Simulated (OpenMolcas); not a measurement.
# Excited-state calculation of BH$_{2}$

System: BH$_{2}$, multiplicity 2.
Method: CASPT2/ANO-RCC-VTZP, DKH2 (OpenMolcas 26.06).

The geometry comes from this level: PBE0-D4/def2-TZVP.

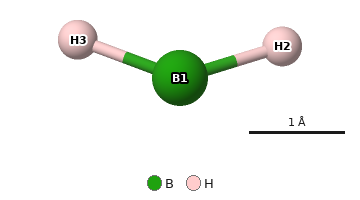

*The structure as given in the input (ball-and-stick view, seen at an oblique angle; atoms are numbered from 1 in the order of the input).*

**The input**
```
&gateway
  coord
  3
  angstrom
  B        0.265070      -0.167660       0.129730
  H        0.292070       1.014920       0.270850
  H       -0.557150      -0.847260      -0.400590
  basis=ANO-RCC-VTZP
  group=NoSym

&seward

&rasscf
  fileorb=$CurrDir/step2.RasOrb
  spin=2
  nactel=1 0 0
  inactive=3
  ras2=2
  ciroot=2 2 1
  orblisting=Nothing
  orbappear=Compact

&caspt2
  multistate=all
  frozen=7
```

Machine: 1 thread of Intel Xeon @ 2.90GHz (Ice Lake), 64 GiB of memory available, shared host.

Command:
```bash
export MOLCAS_MEM=1860
pymolcas step15.inp > step15.log
```

**Log**
```
--- Start Module: gateway ---

                                              &GATEWAY

                       available to each process: 1.9 GB of memory, 1 thread

++    Symmetry information:
      ---------------------

                    Character Table for C1

                             E
                    a        1  x, y, xy, Rz, z, xz, Ry, yz, Rx, I
--

++    Basis set information:
      ----------------------

      Basis set label: B.ANO-RCC...4S3P2D1F.

      Electronic valence basis set:
      ------------------
      Associated Effective Charge   5.000000 au
      Associated Actual Charge      5.000000 au
      Nuclear Model: Point charge

      Shell  nPrim  nBasis  Cartesian Spherical Contaminant
         s      14       4        X
         p       9       3        X
         d       5       2                 X
         f       3       1                 X

      Basis set label: H.ANO-RCC...3S2P1D.

      Electronic valence basis set:
      ------------------
      Associated Effective Charge   1.000000 au
      Associated Actual Charge      1.000000 au
      Nuclear Model: Point charge

      Shell  nPrim  nBasis  Cartesian Spherical Contaminant
         s       8       3        X
         p       4       2        X
         d       3       1                 X
--

++    Molecular structure info:
      -------------------------

                    ************************************************
                    **** Cartesian Coordinates / bohr, angstrom ****
                    ************************************************

     Center  Label                x              y              z                     x              y              z
        1      B1               0.500910      -0.316831       0.245154              0.265070      -0.167660       0.129730
        2      H2               0.551932       1.917921       0.511832              0.292070       1.014920       0.270850
        3      H3              -1.052861      -1.601089      -0.757005             -0.557150      -0.847260      -0.400590

                    ***************************************
                    *    InterNuclear Distances / bohr    *
                    ***************************************

               1 B1            2 H2            3 H3
    1 B1       0.000000
    2 H2       2.251186        0.000000
    3 H3       2.251188        4.070472        0.000000

                    *******************************************
                    *    InterNuclear Distances / angstrom    *
                    *******************************************

               1 B1            2 H2            3 H3
    1 B1       0.000000
    2 H2       1.191276        0.000000
    3 H3       1.191277        2.154001        0.000000

                    **************************************
                    *    Valence Bond Angles / degree    *
                    **************************************
                          Atom centers                 Phi
                      2 H2       1 B1       3 H3       129.40
--

            Nuclear Potential Energy              4.68777321 au

--- Stop Module: gateway /rc=_RC_ALL_IS_WELL_ ---

--- Start Module: seward ---

                                              &SEWARD

                       available to each process: 1.9 GB of memory, 1 thread

               SEWARD will generate:
                  Multipole Moment integrals up to order  2
                  Kinetic Energy integrals
                  Nuclear Attraction integrals (point charge)
                  One-Electron Hamiltonian integrals
                  Velocity integrals
                  Relativistic Douglas-Kroll-Hess integrals:
                    - Parametrization         : EXP
                    - DKH order of Hamiltonian: 2
                    - DKH order of Properties : 0
                         - multipole moment operators
                         - electric potential operators
                         - contact operators
                  Orbital angular momentum around (  0.3846  -0.2433   0.1882 )
                  Velocity quadrupole around (  0.3846  -0.2433   0.1882 )
                  Atomic mean-field integrals
                  Two-Electron Repulsion integrals

                   Integrals are discarded if absolute value <: 1.00E-14
                   Integral cutoff threshold is set to       <: 1.00E-16

            Nuclear Potential Energy              4.68777321 au

      Basis set specifications :
      Symmetry species         a
      Basis functions           58

--- Stop Module: seward /rc=_RC_ALL_IS_WELL_ ---
--- Module seward spent 1 second ---

--- Start Module: rasscf ---

                                              &RASSCF

                       available to each process: 1.9 GB of memory, 1 thread

      Header of the ONEINT file:
      --------------------------

      OrdInt status: non-squared

      Cartesian coordinates in angstrom:
      -----------------------------------------------------
      No.  Label        X            Y            Z
      -----------------------------------------------------
       1   B1         0.26507000  -0.16766000   0.12973000
       2   H2         0.29207000   1.01492000   0.27085000
       3   H3        -0.55715000  -0.84726000  -0.40059000
      -----------------------------------------------------
      Nuclear repulsion energy =    4.68777321

++    Wave function specifications:
      -----------------------------

      Number of closed shell electrons           6
      Number of electrons in active shells       1
      Max number of holes in RAS1 space          0
      Max nr of electrons in RAS3 space          0
      Number of inactive orbitals                3
      Number of active orbitals                  2
      Number of secondary orbitals              53
      Spin quantum number                      0.5
      State symmetry                             1
--

++    Orbital specifications:
      -----------------------

      Symmetry species                           1
                                                 a
      Frozen orbitals                            0
      Inactive orbitals                          3
      Active orbitals                            2
      RAS1 orbitals                              0
      RAS2 orbitals                              2
      RAS3 orbitals                              0
      Secondary orbitals                        53
      Deleted orbitals                           0
      Number of basis functions                 58
--

++    CI expansion specifications:
      ----------------------------

      Number of CSFs                             2
      Number of determinants                     2
      Number of root(s) required                 2
      Root chosen for geometry opt.              2
      CI roots used                              1     2
      weights                                0.500 0.500
      highest root included in the CI            2
      max. size of the explicit Hamiltonian      2
--

++    Optimization specifications:
      ----------------------------

      RASSCF algorithm: Conventional
      Maximum number of macro iterations       200
      Maximum number of SX iterations          100
      Threshold for RASSCF energy            1.000E-08
      Threshold for max MO rotation          1.000E-01
      Threshold for max BLB element          1.000E-04
      Level shift parameter                  5.000E-01
      Make Quasi-Newton update
--

      The MO-coefficients are taken from the file:
      step2.RasOrb
      Title: RASSCF average (pseudo-natural) orbitals

      Total molecular charge    0.00

      ************************************************************************************************************************
      *                                            Wave function control section                                             *
      ************************************************************************************************************************

                                         RASSCF iterations: Energy and convergence statistics
                                         ----------------------------------------------------

          iter iter root      energy       change     param      element    value   shift minimum  type update hh:mm:ss
 Nr of preliminary CI iterations:   1
        1   1    2    0   -25.73917163    0.00E+00  -1.36E-06    2  20 1  1.81E-06   0.43   0.00    SX    NO    0:00:00
        2   1    2    0   -25.73917163   -1.04E-11  -6.82E-07    2   4 1 -1.08E-06   0.43   0.00    SX    NO    0:00:00
        3   1    2    0   -25.73917163   -2.55E-12  -4.36E-07    2   4 1 -6.90E-07   0.43   0.00    SX    NO    0:00:00
        4   1    2    0   -25.73917163   -7.39E-13  -2.74E-07    2   4 1 -4.33E-07   0.43   0.00    SX    NO    0:00:00
      Convergence after  4 iterations
        5   1    2    0   -25.73917163   -3.27E-13  -2.74E-07    2   4 1 -2.71E-07   0.43   0.00    SX    NO    0:00:00

      ************************************************************************************************************************
                                                      Wave function printout:
                       occupation of active orbitals, and spin coupling of open shells (u,d: Spin up or down)
      ************************************************************************************************************************

      Note: transformation to natural orbitals
      has been made, which may change the order of the CSFs.

      printout of CI-coefficients larger than  0.05 for root  1
      energy=     -25.764616
      conf/sym  11     Coeff  Weight
             1  u0   1.00000 1.00000

      printout of CI-coefficients larger than  0.05 for root  2
      energy=     -25.713728
      conf/sym  11     Coeff  Weight
             2  0u   1.00000 1.00000

      Natural orbitals and occupation numbers for root  1
      sym 1:   1.000000   0.000000

      Natural orbitals and occupation numbers for root  2
      sym 1:   0.000000   1.000000

      ************************************************************************************************************************
      *                                                    Final results                                                     *
      ************************************************************************************************************************

++    Final optimization conditions:
      ------------------------------

      Average CI energy                             -25.73917163
      RASSCF energy for state  2                    -25.71372758
      Super-CI energy                                -0.00000000
      RASSCF energy change                           -0.00000000
      Max change in MO coefficients              -1.005E-06
      Max non-diagonal density matrix element    -2.737E-07
      Maximum BLB matrix element                 -2.709E-07
      (orbital pair   2,   4 in symmetry   1)
      Norm of electronic gradient            5.564E-02
--

      Final state energy(ies):
      ------------------------

::    RASSCF root number  1 Total energy:    -25.76461568
::    RASSCF root number  2 Total energy:    -25.71372758
      Von Neumann Entropy (Root   1) =  0.50000

      Mulliken population analysis for root number:  1
      -----------------------------------------------

++    Molecular charges:
      ------------------

      Mulliken charges per centre
      ---------------------------

                B1      H2      H3
      Total    5.1955  0.9023  0.9023

      N-E     -0.1955  0.0977  0.0977

      Total electronic charge=    7.000000

      Total            charge=   -0.000000
--

      Expectation values of various properties for root number:  1
      -----------------------------------------------------------

++    Molecular properties:
      ---------------------

      Charge (e):
                      =   -0.0000
      Dipole Moment (debye):
      Origin of the operator (angstrom)=    0.2035   -0.1287    0.0996
                   X= -6.2158E-01               Y=  3.9315E-01               Z= -3.0421E-01           Total=  7.9591E-01
      Quadrupole Moment (debye*angstrom):
      Origin of the operator (angstrom)=    0.2035   -0.1287    0.0996
                  XX= -8.6262E+00              XY=  4.3821E-01              XZ= -1.0354E+00              YY= -8.6944E+00
                  YZ=  2.9571E-02              ZZ= -7.2564E+00
      In traceless form (debye*angstrom)
                  XX= -6.5078E-01              XY=  6.5731E-01              XZ= -1.5530E+00              YY= -7.5309E-01
                  YZ=  4.4356E-02              ZZ=  1.4039E+00
--

      Mulliken spin population analysis for root number:  1
      ---------------------------------------------------

++    Molecular charges:
      ------------------

      Mulliken spin population per centre
      ---------------------------

                B1      H2      H3
      Total    0.9338  0.0331  0.0331

      Total electronic spin=    1.000000
--

      LoProp population analysis for root number:  1
      -----------------------------------------------

++    LoProp analysis:
      ----------------

++    Static properties:
      ------------------

      LoProp Charges per center

                   B1       H2       H3
      Nuclear      5.0000   1.0000   1.0000
      Electronic  -5.0352  -0.9824  -0.9824

      Total       -0.0352   0.0176   0.0176
--

      Natural Bond Order analysis for root number:  1

++    Natural Bond Order analysis
      ---------------------------
      Based on LoProp computed density
      -------------------------------------------------------------------------------------
      Atom A       Atom B       Bond Order
      -------------------------------------------------------------------------------------
      NBO located      0.993 non-bonded electrons on atom B1
      The remaining    3.385 electrons are to be considered as diffuse
--

--

      Von Neumann Entropy (Root   2) =  0.50000

      Mulliken population analysis for root number:  2
      -----------------------------------------------

++    Molecular charges:
      ------------------

      Mulliken charges per centre
      ---------------------------

                B1      H2      H3
      Total    5.2274  0.8863  0.8863

      N-E     -0.2274  0.1137  0.1137

      Total electronic charge=    7.000000

      Total            charge=   -0.000000
--

      Expectation values of various properties for root number:  2
      -----------------------------------------------------------

++    Molecular properties:
      ---------------------

      Charge (e):
                      =   -0.0000
      Dipole Moment (debye):
      Origin of the operator (angstrom)=    0.2035   -0.1287    0.0996
                   X=  8.7276E-01               Y= -5.5202E-01               Z=  4.2715E-01           Total=  1.1175E+00
      Quadrupole Moment (debye*angstrom):
      Origin of the operator (angstrom)=    0.2035   -0.1287    0.0996
                  XX= -7.5161E+00              XY= -8.7812E-01              XZ=  1.3243E+00              YY= -7.9010E+00
                  YZ= -2.5855E-01              ZZ= -9.3525E+00
      In traceless form (debye*angstrom)
                  XX=  1.1106E+00              XY= -1.3172E+00              XZ=  1.9864E+00              YY=  5.3334E-01
                  YZ= -3.8782E-01              ZZ= -1.6439E+00
--

      Mulliken spin population analysis for root number:  2
      ---------------------------------------------------

++    Molecular charges:
      ------------------

      Mulliken spin population per centre
      ---------------------------

                B1      H2      H3
      Total    0.9657  0.0171  0.0171

      Total electronic spin=    1.000000
--

      LoProp population analysis for root number:  2
      -----------------------------------------------

++    LoProp analysis:
      ----------------

++    Static properties:
      ------------------

      LoProp Charges per center

                   B1       H2       H3
      Nuclear      5.0000   1.0000   1.0000
      Electronic  -5.0646  -0.9677  -0.9677

      Total       -0.0646   0.0323   0.0323
--

      Natural Bond Order analysis for root number:  2

++    Natural Bond Order analysis
      ---------------------------
      Based on LoProp computed density
      -------------------------------------------------------------------------------------
      Atom A       Atom B       Bond Order
      -------------------------------------------------------------------------------------
      NBO located      0.992 non-bonded electrons on atom B1
      The remaining    3.378 electrons are to be considered as diffuse
--

--

      Average orbitals are written to the RASORB file
      Natural orbitals for root   1 are written to the RASORB.1 file
      Natural orbitals for root   2 are written to the RASORB.2 file
      Spin density orbitals for root   1 are written to the SPDORB.1 file
      Spin density orbitals for root   2 are written to the SPDORB.2 file

--- Stop Module: rasscf /rc=_RC_ALL_IS_WELL_ ---
           step15.SpdOrb.1 step15.SpdOrb.2 xmldump
--- Module rasscf spent 1 second ---

--- Start Module: caspt2 ---

                                              &CASPT2

                       available to each process: 1.9 GB of memory, 1 thread

 ###############################################################################
 ###    WARNING: User changed nr of frozen orbitals.                         ###
 ###############################################################################
 ###    ERROR: Too many frozen orbitals!                                     ###
 ###############################################################################
--- Stop Module: caspt2 /rc=_RC_INPUT_ERROR_ ---

.####################.
.# User input error #.
.####################.

    Timing: Wall=3.27 User=2.79 System=0.47
```

**What the run reported**

| quantity | value |
| --- | --- |
| outcome | refused by the program |
| basis functions | 58 |

**What went wrong**

Some settings of this run were drawn to be unusual or wrong (frozen set to 7 (from default)). The program refused the input.

The OpenMolcas run behind this (3 atoms in its input) lasted 3.6 s of wall time on one thread of Intel Xeon Platinum 8375C (Ice Lake). The machine was shared with other jobs.
